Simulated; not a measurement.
# Metal on semiconductor: SiC/WS2/ZrN, part 4 of 6

Is SiC/WS2/ZrN a contact for electrons or for holes? The semiconductor is SiC zinc blende(111), undoped, with its far face capped by hydrogen, and the metal is ZrN rock salt(111), with WS2 3R layers between them (two layers in the relaxed core). After relaxation the nearest pair at the metal is Zr–S at 2.80 Å, at a slant. The common net has a side of 3.097 Å, which strains the semiconductor by +0.0 %, the layer between by -2.3 % and the metal by -4.8 %, against typed lattice constants near PBE's. The first steps treat the bulk crystals alone.

PBE+D3(BJ) DFT, plane waves, PAW files (the session's first sound run).

So far. Step 4 (Relaxation): The largest force component on a free atom ends at 0.030 eV/Å. At one or more of this run's solves the program warned of density in the dipole ramp over its bound, where dipole, forces and levels can be off.

## (5) T(E) from the semiconductor into the metal, atomic planes in the barrier 3, gap between the electrodes 7.92 Å

This step: PBE DFT, plane waves, PAW files; ballistic transmission by layer matching between semi-infinite leads.

System of this step: SiC/WS2/ZrN. The cell holds 31 atoms: 7 C, 7 Si, 2 S, 1 W, 7 Zr, 6 N and 1 H. Cell: a = 3.097 Å, b = 3.097 Å, c = 54.969 Å, α = 90.0°, β = 90.0°, γ = 120.0°. Regions: left electrode, 14 atoms (7 C and 7 Si); barrier, 3 atoms (2 S and 1 W); right electrode, 13 atoms (7 Zr and 6 N). Vacuum lies along c.

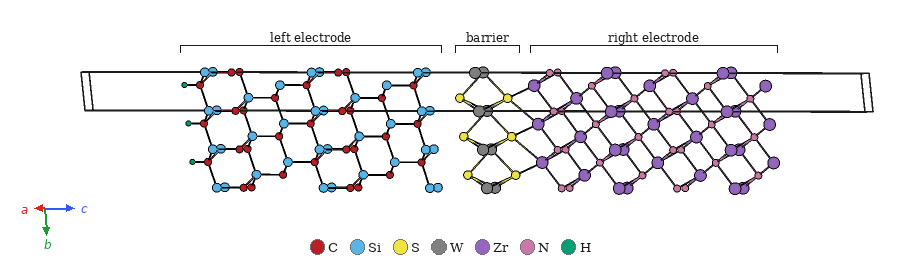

The cell of this step (carbon red, silicon blue, sulfur yellow, tungsten grey, zirconium purple, nitrogen pink, hydrogen teal). Bonds to atoms that aren't drawn are left out. 1×3×1 cells are drawn. Some periodic images of atoms are drawn too.

The semiconductor is one lead and the metal the other. The lead's open channels mark its band edges against the Fermi level.

Contents of input.yaml:

```yaml
crystal:
  lattice:
    - [3.097, 0.0, 0.0]
    - [-1.5485, 2.6820806755, 0.0]
    - [0.0, 0.0, 54.9685804979]
  atoms:
    - { symbol: C, position: [0.66666667, 0.33333333, 0.1473569069] }
    - { symbol: Si, position: [0.0, 0.0, 0.1586838946] }
    - { symbol: C, position: [0.0, 0.0, 0.1929712607] }
    - { symbol: Si, position: [0.33333333, 0.66666667, 0.2042982483] }
    - { symbol: C, position: [0.33333333, 0.66666667, 0.2385856144] }
    - { symbol: Si, position: [0.66666667, 0.33333333, 0.2499126021] }
    - { symbol: C, position: [0.66666667, 0.33333333, 0.2841999681] }
    - { symbol: Si, position: [0.0, 0.0, 0.2955269558] }
    - { symbol: C, position: [0.0, 0.0, 0.3298143219] }
    - { symbol: Si, position: [0.33333333, 0.66666667, 0.3411413095] }
    - { symbol: C, position: [0.33333333, 0.66666667, 0.3754286756] }
    - { symbol: Si, position: [0.66666667, 0.33333333, 0.3867556633] }
    - { symbol: C, position: [0.66666667, 0.33333333, 0.4212599427] }
    - { symbol: Si, position: [0.0, 0.0, 0.4318324624] }
    - { symbol: S, position: [0.33333333, 0.66666667, 0.4754412116] }
    - { symbol: W, position: [0.0, 0.0, 0.5052159229] }
    - { symbol: S, position: [0.33333333, 0.66666667, 0.5366957507] }
    - { symbol: Zr, position: [0.66666667, 0.33333333, 0.5759333674] }
    - { symbol: "N", position: [0.0, 0.0, 0.6008545645] }
    - { symbol: Zr, position: [0.33333333, 0.66666667, 0.625080717] }
    - { symbol: "N", position: [0.66666667, 0.33333333, 0.6498380977] }
    - { symbol: Zr, position: [0.0, 0.0, 0.6745954785] }
    - { symbol: "N", position: [0.33333333, 0.66666667, 0.6993528593] }
    - { symbol: Zr, position: [0.66666667, 0.33333333, 0.7241102401] }
    - { symbol: "N", position: [0.0, 0.0, 0.7488676209] }
    - { symbol: Zr, position: [0.33333333, 0.66666667, 0.7736250017] }
    - { symbol: "N", position: [0.66666667, 0.33333333, 0.7983823825] }
    - { symbol: Zr, position: [0.0, 0.0, 0.8231397633] }
    - { symbol: "N", position: [0.33333333, 0.66666667, 0.8478971441] }
    - { symbol: Zr, position: [0.66666667, 0.33333333, 0.8726545249] }
    - { symbol: H, position: [0.66666667, 0.33333333, 0.1273454751] }
kpoints:
  mp_grid: { grid: [12, 12, 1] }
scf:
  occupations: { method: fermi_dirac, width: 0.1 }
  max_iter: 150
hamiltonian:
  xc: pbe
efield:
  axis: 3
  dipole_correction: true
output:
  transmission:
    kmesh: [18, 18]
    e_range: [-2.5, 2.5]
    de: 0.05
    leads: [[5, 7], [23, 25]]
  dos: { projected: true, e_range: [-6, 5], de: 0.05 }
  write_potential: true
  write_density: true
  volumetric_format: npy
  elf: true
```

Command:

```console
> dft run input.yaml --threads 4 --pin off --max-ram 16384MiB --backend cpu --events-out ev --progress --plain --runs-dir out
```

Numbers of over 12 decimals in the logs are rounded to 6 here.

Output:

```text
[...]
Crystal: 31 atoms, lattice volume = 456.591 Å³
Basis set: ecut = 420 eV, 8895 PW (Γ)
Bands: 130, of which v1, the nominal top of the filled ones, is band 99 counted from 1 (98 counted from 0)
Symmetry: 6 space group operations
[...]
k-points: 19 of 144 (time reversal used)
[...]
SCF iter   1: F=—  HF=-50025.883073 eV  |F-HF|=—  |Δ(HF+E_count)|=         —  Δρ=1.03e-2  dr2=3.46e1  ethr=1.77e-3  p=-0.143 e·Å  D=-5.66e-2 V/Å  ΔV_dip=3.11 eV  dr2_dipole=8.49e-3  V_vac-E_F(+/−)=5.28/2.24 eV  ⟨swp⟩=8.5  Hψ=12851  notcnv=0  defer=30
[...]
SCF iter  20: F=-50025.452847 eV  HF=-50025.452847 eV  |F-HF|=6.20e-8  |Δ(HF+E_count)|=   2.68e-8  Δρ=1.52e-6  dr2=6.70e-8  ethr=5.08e-11  p=-0.069 e·Å  D=-2.72e-2 V/Å  ΔV_dip=1.50 eV  dr2_dipole=9.98e-9  V_vac-E_F(+/−)=4.46/2.99 eV  ⟨swp⟩=15.4  Hψ=9651  notcnv=0
[...]
SCF 1 converged in 20 iterations: F = -50025.452847 eV  dr2 = 6.70e-8
[...]
transmission: 185 of 1850 steps passed
transmission: 370 of 1850 steps passed
[...]
transmission: 1850 of 1850 steps passed
WARN: The output density's exchange-correlation potential varies sharply where the density is thin. Do not read a vacuum level from v_tot or v_xc, or from such a field of the output density. On a cell that repeats whose density bears no net charge and no dipole along the vacuum's axis use v_es (v_loc + v_h of the components); under efield.dipole_correction with no amplitude use v_es + v_field, which holds any externa [...]
SCF converged after 20 iterations
Free energy (F): -50025.452847 eV
[...]
Internal energy: -50025.190688 eV  (E = F + TS)
E sigma→0 (E₀):  -50025.321768 eV
Entropy (-TS):   -0.262158 eV (-8.457 meV/atom)
Fermi energy:    10.477441 eV
Dipole field:    D = -0.027150 V/Å  (p = -0.068506 e·Å, saw-weighted, corrected)
Work function:   Φ+ = 4.4555 eV (in doubt: plateau slope 1.6e-1 eV/Å)   Φ− = 2.9870 eV
[...]
--- Band table (eV; the first three rows and the last of 19) ---
  k-point 0: bands = [... 95 lower, 9.9035, 10.3110, 10.4455, 10.4455, 10.7571, 10.7571, 10.9295, 11.1216, ... 27 higher]
  k-point 1: bands = [... 95 lower, 9.8389, 10.1033, 10.3801, 10.6259, 10.6720, 10.7806, 10.8551, 11.1154, ... 27 higher]
  k-point 2: bands = [... 95 lower, 9.5385, 9.8797, 10.0860, 10.4377, 10.6972, 10.9415, 11.0254, 11.1902, ... 27 higher]
  k-point 18: bands = [... 95 lower, 10.4415, 10.6043, 10.6343, 11.0557, 11.4718, 11.5160, 11.5205, 11.6511, ... 27 higher]
--- Transmission ---
  basis      : 73 plane waves across, 50 finite elements along
  points     : 37, standing for a mesh of 18 x 18
  energies   : 101 from -2.500000 to 2.500000 eV about the Fermi level, 0.050000 eV apart; the leads are filled to 0.000000 eV, and channels, transmission and decay are at 0.000000 eV
  crystal 0  : C1Si1, at the sites [5, 7], period 2.5074 Å, over 15.04 Å; its Hamiltonian steps by up to 33.1 meV: too much for a lead, lay more layers or, if its atoms are ordered, name the step of that order
    offset         : up to 0.0000 Å between an atom of the period and one for which it stands
    channels       : 0.000000e0 a spin
    conductance    : none, the energies end too early or step too widely for 300 K: set another output.transmission.e_range or a lower de, or, where they end at an eighth of basis.ecutwfc, a higher one
    slowest decay  : 0.0937 /Å at (0.5000, 0.0000)
  crystal 1  : Zr1N1, at the sites [23, 25], period 2.7218 Å, over 14.97 Å; its Hamiltonian steps by up to 42.4 meV: too much for a lead, lay more layers or, if its atoms are ordered, name the step of that order
[...]
channels       : 1.240741e0 a spin
[...]
slowest decay  : 0.4372 /Å at (0.3333, 0.3333)
  junction   : crystal 0 to crystal 1, 16.88 to 39.63 Å
    transmission   : 0.000000e0 a spin
[...]
```

Run time: 2.9 min. Hardware: 4 threads of Arm Neoverse V2, shared host; peak memory 2.4 GiB; 11 min of CPU time.

This step gave:

* free energy: -50025.4528 eV
* Fermi energy: 10.48 eV
* level to which the leads are filled: 0 eV from the Fermi level
* transmission at the Fermi level (a spin, zone mean): 0
* channels of the lower lead: 0
* channels of the upper lead: 1.241
* potential step in the lower lead: 33.1 meV
* potential step in the upper lead: 42.4 meV

One spin. Transmission, zone mean against energy, zero at the Fermi level:

```csv
energy (eV),"transmission, zone mean"
-2.500,0.0544
-2.000,5.2e-4
-1.500,3.0e-4
-1.000,0
-0.500,0
0.000,0
0.500,0.00886
1.000,0.00278
1.500,0.0346
2.000,0.220
2.150,0.244
2.500,0.213
```

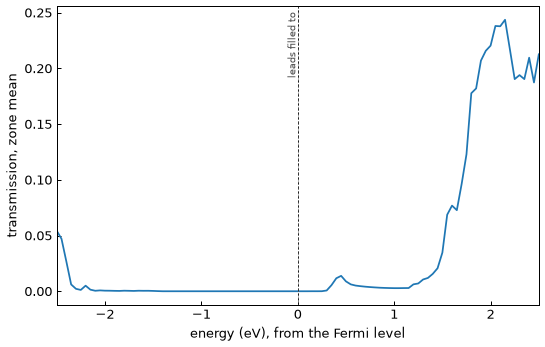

Transmission, zone mean, plotted against energy.

One spin. The open channels, zone mean by energy, zero at the Fermi level:

| energy (eV) | lower lead | upper lead |
| --- | --- | --- |
| -2.5000 | 1.39 | 0.231 |
| -2.2500 | 0.991 | 0.287 |
| -2.0000 | 0.694 | 0.417 |
| -1.7500 | 0.435 | 0.454 |
| -1.5000 | 0.269 | 0.620 |
| -1.2500 | 0.0401 | 0.694 |
| -1.0000 | 0 | 0.809 |
| -0.7500 | 0 | 0.957 |
| -0.5000 | 0 | 1.03 |
| -0.2500 | 0 | 1.05 |
| 0.0000 | 0 | 1.24 |
| 0.2500 | 0.0278 | 1.37 |
| 0.5000 | 0.0648 | 1.5 |
| 0.7500 | 0.120 | 1.61 |
| 1.0000 | 0.176 | 1.63 |
| 1.2500 | 0.269 | 1.67 |
| 1.5000 | 0.343 | 1.74 |
| 1.7500 | 0.398 | 1.65 |
| 2.0000 | 0.528 | 1.80 |
| 2.2500 | 0.602 | 2.01 |
| 2.5000 | 0.676 | 2.00 |

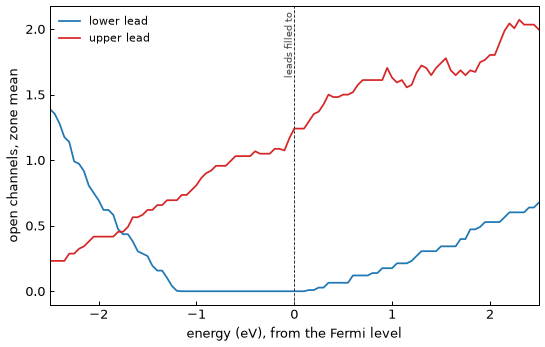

Open channels, zone mean against energy.

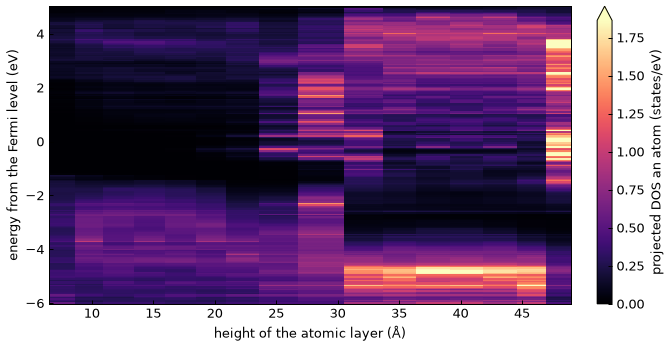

Projected DOS an atom over height of the atomic layer and energy from the Fermi level. Layers: H C Si C Si C Si C Si C Si C Si C Si S W S Zr N Zr N Zr N Zr N Zr N Zr N Zr; projections on atoms miss part of the total, and the computed bands can run out at the top of the range; a column is the mean of 2 neighbouring layers, the last of those left over.

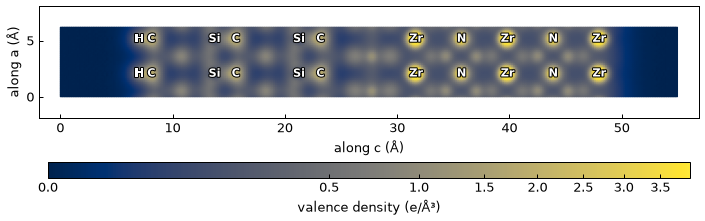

Valence density in the ca plane at fractional y = 0.333, with atoms of C and Si and Zr and N and H within 0.2 Å of it. It is the smooth field of the valence electrons, not physical close to the nuclei. The colour scale is stretched toward low values.

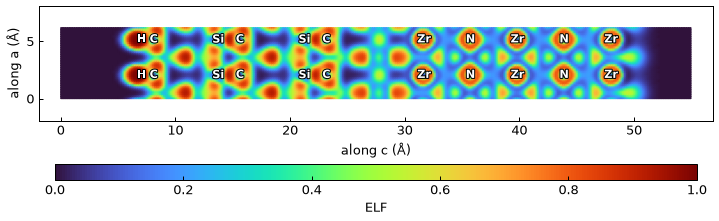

ELF in the ca plane at fractional y = 0.333, with atoms of C and Si and Zr and N and H within 0.2 Å of it. It is the smooth field of the valence electrons, not physical close to the nuclei.

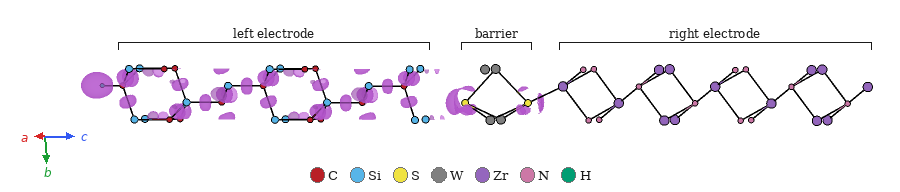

Surface of ELF = 0.85. Bonds to atoms that aren't drawn are left out. H lies hidden behind other atoms in this view.

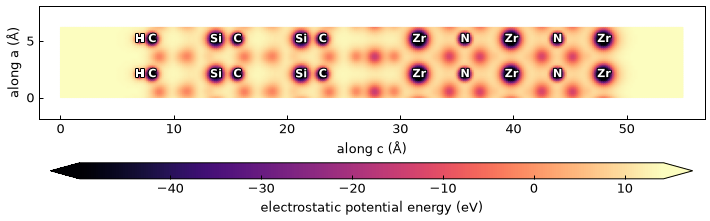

Electrostatic potential energy in the ca plane at fractional y = 0.333, with atoms of C and Si and Zr and N and H within 0.2 Å of it. With pseudopotentials it is smooth inside the atoms' cores, unlike the true potential.

The semiconductor's channels close between -1.20 and +0.15 eV. In the worse lead the potential repeats within 42 meV, which the program flags as too much for a lead, so the metal lead, which has this step, is on the short side. At one or more of this run's solves the program warned of density in the dipole ramp over its bound, where dipole, forces and levels can be off.

(Part 4 of 6 ends here.)

[Logs are printed without paths, hosts, clocks, repeated set-up lines and the standing remarks that a program may print on its own settings, such as how far it seeks lower states.]

[Hosts, paths, dates, database ids (printed as entryN), source tags and the programs' standing remarks are cut or masked in the printed files.]
